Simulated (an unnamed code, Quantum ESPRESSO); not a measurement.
# Gate doping of Nb2COS MXene, 1 layer, part 3 of 7

How rigid are the bands of Nb2COS MXene, 1 layer under field-effect doping?

Quantum ESPRESSO 7.5; plane-wave DFT, PBE, GBRV ultrasoft pseudopotentials; geometry by the unnamed code with PAW datasets.

So far. Step 3 (Ground state: neutral sheet, no gate): By band count these two levels touch or overlap: there is no gap, and they are no band edges. Step 3 (Ground state: neutral sheet, no gate): The run needed 25 iterations to bring the estimated error under 1e-07 Ry.

## Step 6: Band structure: neutral sheet, no gate

The density is frozen and the levels are solved along a path.

The input, g0.bands.in:

```
&control
  prefix = 'g0.bands'
  outdir = './out'
  pseudo_dir = './pseudo'
  calculation = 'bands'
  tefield = .true.
  dipfield = .true.
/
&system
  ibrav = 0
  nat = 5
  ntyp = 4
  ecutwfc = 40
  ecutrho = 200
  occupations = 'smearing'
  smearing = 'fd'
  degauss = 0.004
  edir = 3
  emaxpos = 0.199998
  eopreg = 0.01
  eamp = 0.0
  nbnd = 27
/
&electrons
  conv_thr = 1e-07
  mixing_beta = 0.4
  electron_maxstep = 120
  mixing_mode = 'local-TF'
/
ATOMIC_SPECIES
  S   32.0600  s_pbe_v1.4.uspp.F.UPF
  Nb  92.9064  nb_pbe_v1.uspp.F.UPF
  C   12.0110  c_pbe_v1.2.uspp.F.UPF
  O   15.9990  o_pbe_v1.2.uspp.F.UPF
CELL_PARAMETERS angstrom
  3.19789447489774 -0.00000000000000 0.00000000000000
  -1.59894723744887 2.76945785388334 -0.00000000000000
  0.00000000000000 -0.00000000000000 27.35869525870000
ATOMIC_POSITIONS crystal
  S   0.333333333333 0.666666666667 0.405591227373
  Nb  0.666666666667 0.333333333333 0.466423228398
  C   0.000000000000 -0.000000000000 0.511495276994
  Nb  0.333333333333 0.666666666667 0.556587719802
  O   0.666666666667 0.333333333333 0.594606865733
K_POINTS crystal_b
4
  0.0000000000 0.0000000000 0.0000000000 14
  0.5000000000 0.0000000000 0.0000000000 14
  0.3333333333 0.3333333333 0.0000000000 14
  0.0000000000 0.0000000000 0.0000000000 1
```

On the command line:

```
> cp -r out/g0.save out/g0.bands.save
> cp out/g0.xml out/g0.bands.xml
> OMP_NUM_THREADS=1 mpirun -n 4 pw.x -nk 4 -in g0.bands.in > g0.bands.out
```

Log:

```text
[banner, memory and clock lines left out]
Program PWSCF v.7.5 starts

          URL

     Presently no symmetry can be used with electric field

     Atomic positions and unit cell read from directory:
     ./out/g0.bands.save/

     G-vector sticks info

     bravais-lattice index     =            0
     lattice parameter (alat)  =       6.0431  a.u.
     unit-cell volume          =    1635.1247 (a.u.)^3
     number of atoms/cell      =            5
     number of atomic types    =            4
     number of electrons       =        42.00
     number of Kohn-Sham states=           27
     kinetic-energy cutoff     =      40.0000  Ry
     charge density cutoff     =     200.0000  Ry
     Exchange-correlation= SLA  PW   PBE  PBE
                           (   1   4   3   4   0   0   0)

     celldm(1)=   6.043145  celldm(2)=   0.000000  celldm(3)=   0.000000
     celldm(4)=   0.000000  celldm(5)=   0.000000  celldm(6)=   0.000000

     crystal axes: (cart. coord. in units of alat)
               a(1) = (   1.000000  -0.000000   0.000000 )
               a(2) = (  -0.500000   0.866025  -0.000000 )
               a(3) = (   0.000000  -0.000000   8.555221 )

     reciprocal axes: (cart. coord. in units 2 pi/alat)
               b(1) = (  1.000000  0.577350  0.000000 )
               b(2) = (  0.000000  1.154701  0.000000 )
               b(3) = (  0.000000  0.000000  0.116888 )

     PseudoPot. # 1 for S  read from file:
     ./pseudo/s_pbe_v1.4.uspp.F.UPF
     Pseudo is Ultrasoft + core correction, Zval =  6.0
     Generated by new atomic code, or converted to UPF format
     Using radial grid of  907 points,  6 beta functions with:
                l(1) =   0
                l(2) =   0
                l(3) =   1
                l(4) =   1
                l(5) =   2
                l(6) =   2
     Q(r) pseudized with  8 coefficients,  rinner =    1.300   1.300   1.300
                                                       1.300   1.300

     PseudoPot. # 2 for Nb read from file:
     ./pseudo/nb_pbe_v1.uspp.F.UPF
     Pseudo is Ultrasoft + core correction, Zval = 13.0
     Generated by new atomic code, or converted to UPF format
     Using radial grid of  887 points,  6 beta functions with:
                l(1) =   0
                l(2) =   0
                l(3) =   1
                l(4) =   1
                l(5) =   2
                l(6) =   2
     Q(r) pseudized with  6 coefficients,  rinner =    1.000   1.000   1.000
                                                       1.000   1.000

     PseudoPot. # 3 for C  read from file:
     ./pseudo/c_pbe_v1.2.uspp.F.UPF
     Pseudo is Ultrasoft + core correction, Zval =  4.0
     Generated by new atomic code, or converted to UPF format
     Using radial grid of  721 points,  4 beta functions with:
                l(1) =   0
                l(2) =   0
                l(3) =   1
                l(4) =   1
     Q(r) pseudized with  8 coefficients,  rinner =    1.100   1.100   1.100

     PseudoPot. # 4 for O  read from file:
     ./pseudo/o_pbe_v1.2.uspp.F.UPF
     Pseudo is Ultrasoft + core correction, Zval =  6.0
     Generated by new atomic code, or converted to UPF format
     Using radial grid of  737 points,  5 beta functions with:
                l(1) =   0
                l(2) =   0
                l(3) =   1
                l(4) =   1
                l(5) =   2
     Q(r) pseudized with  8 coefficients,  rinner =    0.900   0.900   0.900
                                                       0.900   0.900

     atomic species   valence    mass     pseudopotential
     S                 6.00    32.06000     S ( 1.00)
     Nb               13.00    92.90640     Nb( 1.00)
     C                 4.00    12.01100     C ( 1.00)
     O                 6.00    15.99900     O ( 1.00)

     No symmetry found

   Cartesian axes

     site n.     atom                  positions (alat units)
         1        S      tau(   1) = (  -0.0000000   0.5773503   3.4699227  )
         2        Nb     tau(   2) = (   0.5000000   0.2886751   3.9903540  )
         3        C      tau(   3) = (   0.0000000  -0.0000000   4.3759553  )
         4        Nb     tau(   4) = (  -0.0000000   0.5773503   4.7617312  )
         5        O      tau(   5) = (   0.5000000   0.2886751   5.0869934  )

     number of k points=    43  Fermi-Dirac smearing, width (Ry)=  0.0040
                       cart. coord. in units 2pi/alat
        k(    1) = (   0.0000000   0.0000000   0.0000000), wk =   0.0465116
        k(    2) = (   0.0357143   0.0206197   0.0000000), wk =   0.0465116
        k(    3) = (   0.0714286   0.0412393   0.0000000), wk =   0.0465116
        k(    4) = (   0.1071429   0.0618590   0.0000000), wk =   0.0465116
        k(    5) = (   0.1428571   0.0824786   0.0000000), wk =   0.0465116
        k(    6) = (   0.1785714   0.1030983   0.0000000), wk =   0.0465116
        k(    7) = (   0.2142857   0.1237179   0.0000000), wk =   0.0465116
        k(    8) = (   0.2500000   0.1443376   0.0000000), wk =   0.0465116
        k(    9) = (   0.2857143   0.1649572   0.0000000), wk =   0.0465116
        k(   10) = (   0.3214286   0.1855769   0.0000000), wk =   0.0465116
        k(   11) = (   0.3571429   0.2061965   0.0000000), wk =   0.0465116
        k(   12) = (   0.3928571   0.2268162   0.0000000), wk =   0.0465116
        k(   13) = (   0.4285714   0.2474358   0.0000000), wk =   0.0465116
        k(   14) = (   0.4642857   0.2680555   0.0000000), wk =   0.0465116
        k(   15) = (   0.5000000   0.2886751   0.0000000), wk =   0.0465116
        k(   16) = (   0.4880952   0.3092948   0.0000000), wk =   0.0465116
        k(   17) = (   0.4761905   0.3299144   0.0000000), wk =   0.0465116
        k(   18) = (   0.4642857   0.3505341   0.0000000), wk =   0.0465116
        k(   19) = (   0.4523810   0.3711537   0.0000000), wk =   0.0465116
        k(   20) = (   0.4404762   0.3917734   0.0000000), wk =   0.0465116
        k(   21) = (   0.4285714   0.4123930   0.0000000), wk =   0.0465116
        k(   22) = (   0.4166667   0.4330127   0.0000000), wk =   0.0465116
        k(   23) = (   0.4047619   0.4536324   0.0000000), wk =   0.0465116
        k(   24) = (   0.3928571   0.4742520   0.0000000), wk =   0.0465116
        k(   25) = (   0.3809524   0.4948717   0.0000000), wk =   0.0465116
        k(   26) = (   0.3690476   0.5154913   0.0000000), wk =   0.0465116
        k(   27) = (   0.3571429   0.5361110   0.0000000), wk =   0.0465116
        k(   28) = (   0.3452381   0.5567306   0.0000000), wk =   0.0465116
        k(   29) = (   0.3333333   0.5773503   0.0000000), wk =   0.0465116
        k(   30) = (   0.3095238   0.5361110   0.0000000), wk =   0.0465116
[...]
2.5506   2.8842   3.4409

          k = 0.4524 0.3712 0.0000 (  7006 PWs)   bands (ev):

   -56.3884 -55.6256 -32.8909 -32.5047 -32.4325 -32.0478 -31.7023 -31.6980
   -18.7217 -12.5633 -11.1594  -7.0344  -5.8199  -5.2679  -4.6892  -4.6356
    -4.4597  -3.8975  -2.7061  -2.5243  -1.1419   1.1229   1.5108   2.2145
     2.5477   2.8166   3.4421

          k = 0.4405 0.3918 0.0000 (  7012 PWs)   bands (ev):

   -56.3877 -55.6249 -32.8808 -32.5021 -32.4523 -32.0404 -31.7173 -31.6984
   -18.7155 -12.5343 -11.1748  -6.9507  -5.8357  -5.2028  -4.7181  -4.6530
    -4.4470  -3.9136  -2.9046  -2.5984  -0.9944   1.1647   1.4238   2.2366
     2.5491   2.7447   3.4571

          k = 0.4286 0.4124 0.0000 (  7010 PWs)   bands (ev):

   -56.3869 -55.6242 -32.8689 -32.4994 -32.4750 -32.0315 -31.7359 -31.6976
   -18.7087 -12.5010 -11.1921  -6.8512  -5.8451  -5.1394  -4.7857  -4.6634
    -4.4135  -3.9135  -3.1226  -2.6744  -0.8439   1.1915   1.3342   2.2443
     2.5561   2.6762   3.4971

          k = 0.4167 0.4330 0.0000 (  7012 PWs)   bands (ev):

   -56.3860 -55.6234 -32.8550 -32.5044 -32.4925 -32.0212 -31.7566 -31.6967
   -18.7017 -12.4648 -11.2103  -6.7376  -5.8480  -5.0841  -4.8780  -4.6644
    -4.3684  -3.8981  -3.3390  -2.7668  -0.6882   1.1777   1.2677   2.2262
     2.5677   2.6170   3.5726

          k = 0.4048 0.4536 0.0000 (  7042 PWs)   bands (ev):

   -56.3851 -55.6225 -32.8396 -32.5300 -32.4910 -32.0097 -31.7788 -31.6959
   -18.6948 -12.4275 -11.2285  -6.6120  -5.8454  -5.0520  -4.9762  -4.6509
    -4.3195  -3.8711  -3.5439  -2.8751  -0.5267   1.0966   1.2543   2.1810
     2.5633   2.5837   3.6874

          k = 0.3929 0.4743 0.0000 (  7044 PWs)   bands (ev):

   -56.3842 -55.6217 -32.8227 -32.5583 -32.4879 -31.9970 -31.8019 -31.6951
   -18.6884 -12.3907 -11.2455  -6.4769  -5.8390  -5.1167  -5.0072  -4.6166
    -4.2723  -3.8379  -3.7277  -2.9949  -0.3597   0.9946   1.2512   2.1178
     2.5171   2.5955   3.8351

          k = 0.3810 0.4949 0.0000 (  7040 PWs)   bands (ev):

   -56.3834 -55.6210 -32.8049 -32.5867 -32.4850 -31.9834 -31.8251 -31.6944
   -18.6827 -12.3566 -11.2602  -6.3354  -5.8309  -5.2340  -5.0116  -4.5621
    -4.2321  -3.8937  -3.7907  -3.1199  -0.1889   0.8883   1.2450   2.0487
     2.4706   2.6072   4.0005

          k = 0.3690 0.5155 0.0000 (  7042 PWs)   bands (ev):

   -56.3827 -55.6203 -32.7867 -32.6141 -32.4825 -31.9691 -31.8477 -31.6939
   -18.6780 -12.3273 -11.2716  -6.1909  -5.8231  -5.3588  -5.0255  -4.4942
    -4.2074  -4.0139  -3.7510  -3.2420  -0.0184   0.7814   1.2350   1.9838
     2.4261   2.6175   4.1634

          k = 0.3571 0.5361 0.0000 (  7036 PWs)   bands (ev):

   -56.3821 -55.6198 -32.7692 -32.6387 -32.4805 -31.9545 -31.8686 -31.6934
   -18.6746 -12.3047 -11.2793  -6.0486  -5.8171  -5.4863  -5.0423  -4.4216
    -4.2109  -4.0899  -3.7086  -3.3515   0.1447   0.6771   1.2218   1.9313
     2.3878   2.6257   4.2987

          k = 0.3452 0.5567 0.0000 (  7038 PWs)   bands (ev):

   -56.3818 -55.6195 -32.7551 -32.6574 -32.4793 -31.9414 -31.8858 -31.6932
   -18.6725 -12.2904 -11.2832  -5.9183  -5.8124  -5.6092  -5.0550  -4.3549
    -4.2387  -4.1274  -3.6684  -3.4349   0.2838   0.5832   1.2087   1.8971
     2.3610   2.6310   4.3807

          k = 0.3333 0.5774 0.0000 (  7038 PWs)   bands (ev):

   -56.3816 -55.6193 -32.7493 -32.6648 -32.4789 -31.9351 -31.8936 -31.6931
   -18.6718 -12.2856 -11.2842  -5.8518  -5.7995  -5.6851  -5.0596  -4.3201
    -4.2559  -4.1437  -3.6483  -3.4692   0.3497   0.5358   1.2025   1.8851
     2.3510   2.6328   4.4037

          k = 0.3095 0.5361 0.0000 (  7048 PWs)   bands (ev):

   -56.3822 -55.6199 -32.7654 -32.6415 -32.4806 -31.9512 -31.8712 -31.6935
   -18.6746 -12.3051 -11.2842  -6.0016  -5.8224  -5.5202  -5.0424  -4.4268
    -4.2209  -4.0680  -3.7045  -3.3691   0.2102   0.5796   1.2380   1.9300
     2.3965   2.6283   4.3543

          k = 0.2857 0.4949 0.0000 (  7036 PWs)   bands (ev):

   -56.3842 -55.6217 -32.7856 -32.5987 -32.4854 -31.9681 -31.8350 -31.6946
   -18.6827 -12.3614 -11.2962  -6.1495  -5.8296  -5.3715  -5.0022  -4.5867
    -4.1660  -3.9384  -3.7612  -3.1983   0.0295   0.5002   1.3276   2.0154
     2.4894   2.6616   4.2132

          k = 0.2619 0.4536 0.0000 (  7026 PWs)   bands (ev):

   -56.3876 -55.6248 -32.7921 -32.5536 -32.4919 -31.9733 -31.7969 -31.6964
   -18.6956 -12.4501 -11.3335  -6.2043  -5.8322  -5.3039  -4.9530  -4.7012
    -4.1931  -3.7873  -3.7197  -3.0209  -0.1224   0.3246   1.4449   2.0645
     2.4759   2.8044   3.9432

          k = 0.2381 0.4124 0.0000 (  7022 PWs)   bands (ev):

   -56.3925 -55.6293 -32.7810 -32.5211 -32.4891 -31.9649 -31.7596 -31.6987
   -18.7130 -12.5688 -11.3973  -6.1663  -5.8337  -5.3129  -4.9000  -4.7574
    -4.2809  -3.6305  -3.5919  -2.8447  -0.2316   0.1091   1.5683   2.0683
     2.4104   2.8633   3.6019

          k = 0.2143 0.3712 0.0000 (  6978 PWs)   bands (ev):

   -56.3988 -55.6351 -32.7515 -32.5256 -32.4541 -31.9426 -31.7271 -31.6987
   -18.7350 -12.7162 -11.4761  -6.0711  -5.8325  -5.3762  -4.8664  -4.7616
    -4.3268  -3.4873  -3.4394  -2.6587  -0.3118  -0.0957   1.6453   2.0458
     2.3260   2.7810   3.2416

          k = 0.1905 0.3299 0.0000 (  6964 PWs)   bands (ev):

   -56.4062 -55.6419 -32.7050 -32.5408 -32.4143 -31.9070 -31.7164 -31.6803
   -18.7621 -12.8894 -11.5539  -5.9984  -5.8039  -5.4973  -4.7859  -4.7786
    -4.2566  -3.4481  -3.2049  -2.4569  -0.4318  -0.2095   1.6223   2.0095
     2.2101   2.6740   2.8843

          k = 0.1667 0.2887 0.0000 (  6976 PWs)   bands (ev):

   -56.4144 -55.6494 -32.6444 -32.5594 -32.3775 -31.8598 -31.7204 -31.6514
   -18.7946 -13.0810 -11.6181  -6.0214  -5.7472  -5.6404  -4.8473  -4.5867
    -4.0626  -3.4666  -2.9436  -2.2467  -0.5933  -0.2325   1.5118   1.9086
     2.0579   2.5824   2.6453

          k = 0.1429 0.2474 0.0000 (  6976 PWs)   bands (ev):

   -56.4230 -55.6573 -32.5802 -32.5734 -32.3451 -31.8048 -31.7264 -31.6243
   -18.8324 -13.2797 -11.6632  -6.1296  -5.8355  -5.6323  -4.9001  -4.3276
    -3.7667  -3.5250  -2.6792  -2.0406  -0.7294  -0.2243   1.3653   1.6554
     1.9235   2.4191   2.6687

          k = 0.1190 0.2062 0.0000 (  6960 PWs)   bands (ev):

   -56.4314 -55.6650 -32.6005 -32.4984 -32.3177 -31.7536 -31.7253 -31.6009
   -18.8742 -13.4724 -11.6897  -6.2991  -5.9305  -5.6353  -4.8545  -4.1006
    -3.6223  -3.3577  -2.4287  -1.8590  -0.8062  -0.1936   1.1757   1.3748
     1.7671   2.3741   2.7074

          k = 0.0952 0.1650 0.0000 (  6954 PWs)   bands (ev):

   -56.4391 -55.6721 -32.6199 -32.4242 -32.2955 -31.7488 -31.6789 -31.5816
   -18.9173 -13.6471 -11.7014  -6.4852  -5.9845  -5.7089  -4.6929  -3.9895
    -3.6735  -2.9063  -2.1925  -1.7207  -0.8030  -0.1504   0.8713   1.2198
     1.5887   2.3714   2.7401

          k = 0.0714 0.1237 0.0000 (  6952 PWs)   bands (ev):

   -56.4458 -55.6782 -32.6367 -32.3573 -32.2785 -31.7559 -31.6265 -31.5667
   -18.9579 -13.7936 -11.7033  -6.6541  -6.0033  -5.8055  -4.5014  -3.9966
    -3.6500  -2.4936  -1.9452  -1.5950  -0.7297  -0.1412   0.5286   1.1445
     1.3950   2.3660   2.6468

          k = 0.0476 0.0825 0.0000 (  6918 PWs)   bands (ev):

   -56.4508 -55.6828 -32.6497 -32.3038 -32.2665 -31.7627 -31.5843 -31.5561
   -18.9914 -13.9039 -11.7005  -6.7866  -5.9940  -5.8890  -4.4453  -3.9016
    -3.6203  -2.3120  -1.5993  -1.3947  -0.6331  -0.2294   0.1890   1.1133
     1.2233   2.2787   2.6017

          k = 0.0238 0.0412 0.0000 (  6913 PWs)   bands (ev):

   -56.4540 -55.6857 -32.6579 -32.2691 -32.2594 -31.7676 -31.5571 -31.5497
   -19.0136 -13.9723 -11.6972  -6.8707  -5.9729  -5.9433  -4.5065  -3.7047
    -3.6092  -2.3450  -1.1833  -1.1188  -0.5772  -0.4288  -0.1249   1.1030
     1.1247   2.1687   2.6785

          k = 0.0000 0.0000 0.0000 (  6897 PWs)   bands (ev):

   -56.4551 -55.6867 -32.6607 -32.2570 -32.2570 -31.7693 -31.5477 -31.5477
   -19.0214 -13.9955 -11.6958  -6.8995  -5.9620  -5.9620  -4.5409  -3.6073
    -3.6073  -2.3893  -0.9171  -0.9171  -0.6118  -0.6118  -0.2830   1.0991
     1.0991   2.1246   2.7221

     XML data file, pseudopotentials, collected wavefunctions

[key lines of the parts left out:]
Dipole field         -0.0001 Ry au,
```

Numbers from this step:

```
valence top, on the run's zero       : 0.3497 eV
conduction bottom, on the run's zero : -0.6118 eV
```

Band numbers count within the set of bands kept for display. The electronic bands at the labelled points (eV, zero at the Fermi level; # counts the bands kept):

| point | #7 | #8 | #9 | #10 | #11 | #12 | #13 | #14 |
| --- | --- | --- | --- | --- | --- | --- | --- | --- |
| Γ | -2.24 | -0.76 | -0.76 | -0.46 | -0.46 | -0.13 | 1.25 | 1.25 |
| M | -3.65 | -2.40 | -1.74 | -1.54 | 1.15 | 1.86 | 2.30 | 2.71 |
| K | -3.99 | -3.50 | -3.32 | 0.50 | 0.69 | 1.36 | 2.04 | 2.50 |
| Γ | -2.24 | -0.76 | -0.76 | -0.46 | -0.46 | -0.13 | 1.25 | 1.25 |

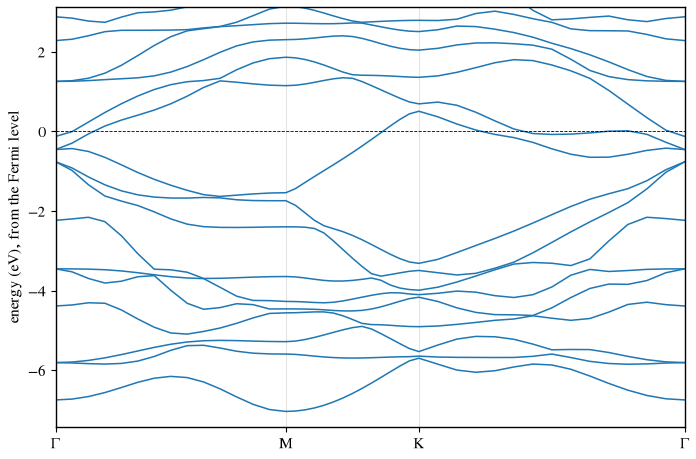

Electronic bands along the path.

By band count these two levels touch or overlap: there is no gap, and they are no band edges.

[end of part 3 of 7]

[Logs are printed without paths, hosts, clocks, repeated set-up lines and the standing remarks that a program may print on its own settings, such as how far it seeks lower states.]

[Hosts, paths, dates, database ids (printed as entryN), source tags and the programs' standing remarks are cut or masked in the printed files.]

[Maps of the electrostatic potential energy from the unnamed code leave out the sawtooth potential of an applied field or a dipole correction, so their vacuum need not be flat; planar profiles and work functions include it.]
